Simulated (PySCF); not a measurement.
## Electronic structure of H2O4S···NH3 in real space

```yaml
atoms:
  - { symbol: O, position_ang: [1.1258, 0.0239, -0.5334] }
  - { symbol: S, position_ang: [-0.2699, 0.3948, 0.0711] }
  - { symbol: O, position_ang: [-1.0692, 1.0331, -0.9523] }
  - { symbol: O, position_ang: [-0.0860, 0.9810, 1.3887] }
  - { symbol: O, position_ang: [-0.9285, -1.0605, 0.3680] }
  - { symbol: H, position_ang: [1.8461, -0.0277, 0.2500] }
  - { symbol: H, position_ang: [-1.3511, -1.3674, -0.4467] }
  - { symbol: N, position_ang: [2.7259, 0.0190, 1.4664] }
  - { symbol: H, position_ang: [2.1274, 0.5547, 2.0955] }
  - { symbol: H, position_ang: [2.9112, -0.8827, 1.8967] }
  - { symbol: H, position_ang: [3.6087, 0.5107, 1.3587] }
```

Geometry: PBE0-D3(BJ)/def2-SVPD.

Level of theory: PySCF 2.14.0, wB97M-D3(BJ)/def2-SVPD, SCF density, gas phase.

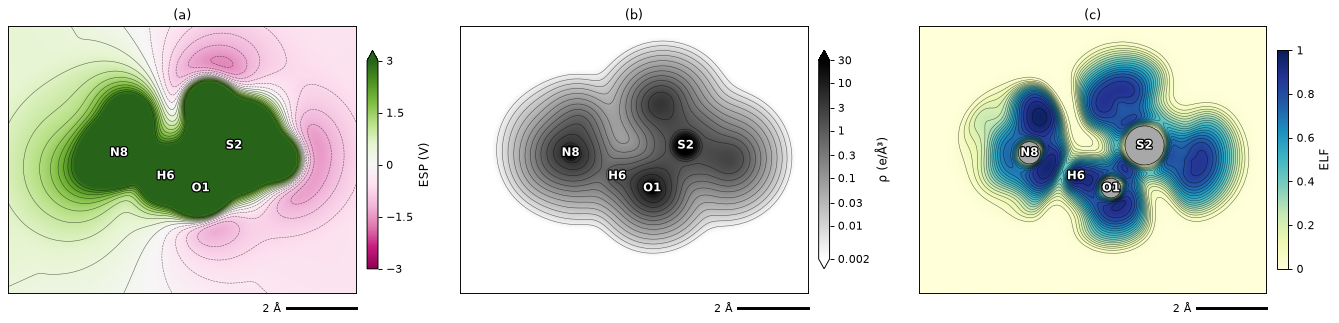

Figure 1. (a) molecular electrostatic potential; (b) total electron density; (c) ELF on the plane of atoms S2, O1 and H6. Grey discs cover the atomic cores in the ELF map.

> Describe what can be read from this map.

Atoms in the plane: O, S, H and N. N8···H6 (1.50 Å): the density falls to about 0.59 e/Å³ on the way; the ELF peaks at about 0.95 between the atoms: a closed-shell contact with the geometry of a hydrogen bond. S–O (1.57 Å): ρ at the midpoint is about 1.9 e/Å³; the ELF peaks at about 0.85 between the atoms (a short, strongly polar bond). The ELF also peaks beside O1, O3 and O4, away from the bonds: lone-pair regions. Outside the dense part of the complex the potential is most negative (−1.6 V) near O4, which lies off the plane.

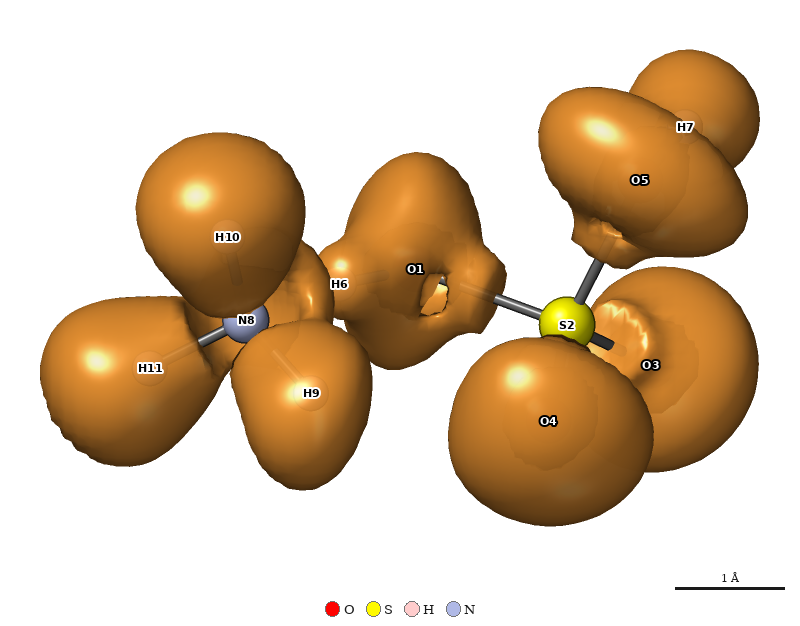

Figure 2. Isosurface of the electron localisation function at 0.75 (orange), seen at a tilt. Only the valence region is drawn (cores and ρ < 0.01 e/Å³ removed).

> Where are the electrons localised?

The ELF exceeds this value in two regions on O in which the atom's valence shell and bonds are merged, one joined region spread over several atoms (H, N), in which their bonds and any lone pairs are merged and two joined regions spread over several atoms (H, O), in which their bonds and any lone pairs are merged.


 S–O (1.45 Å): the ELF peaks at about 0.80 between the atoms (a short, strongly polar bond).

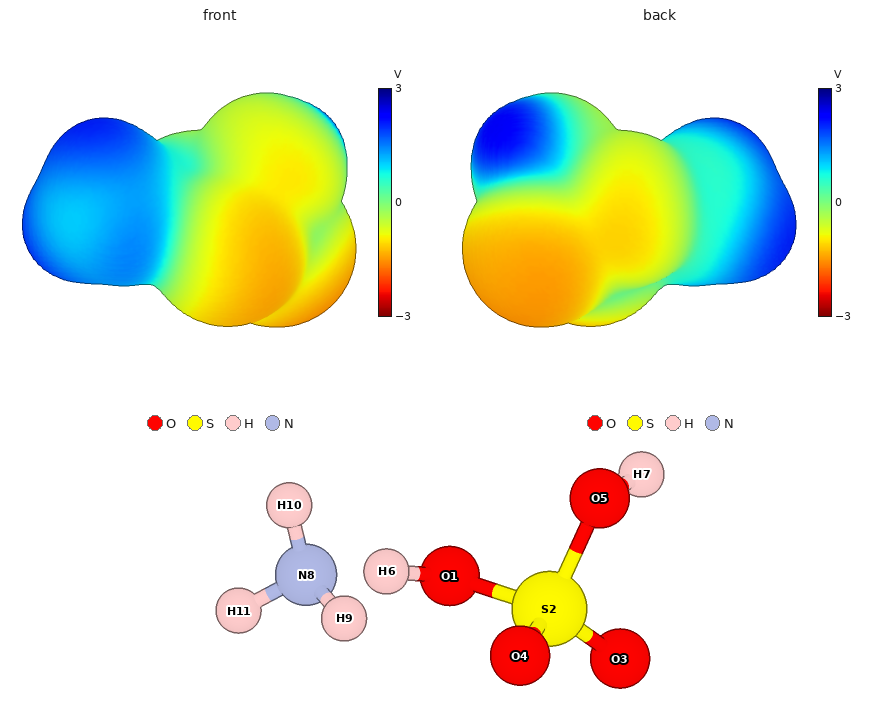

Figure 3. The electrostatic potential painted on the density surface at 0.001 e/bohr³, seen from the front and from behind; red is negative and blue positive. The bare structure is drawn below in the same view.

> Which sites attract a positive test charge, and which a negative one?

A positive charge is drawn to the negative regions and a negative charge to the positive ones. The most negative region (about −1.5 V) lies over O3, the most positive (about +2.3 V) over H7. O3 is a likely acceptor of a hydrogen bond.

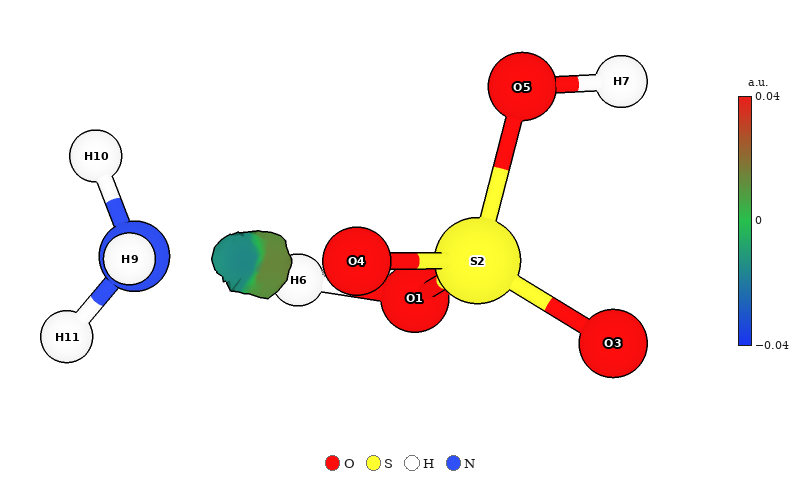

Figure 4. Non-covalent interaction (NCI) plot: the surface where the reduced density gradient is 0.4, for densities under 0.05 a.u., coloured by sign(λ₂)ρ; seen at a tilt.

> Identify the weak interactions.

H9···O4 (2.4 Å): a hydrogen bond (blue, attractive).

The PySCF run behind this (11 atoms in its input) took 52 s of wall time on one thread of AMD EPYC 7R43, with a peak memory of 0.77 GiB. The host was shared with other jobs, which can slow a run.
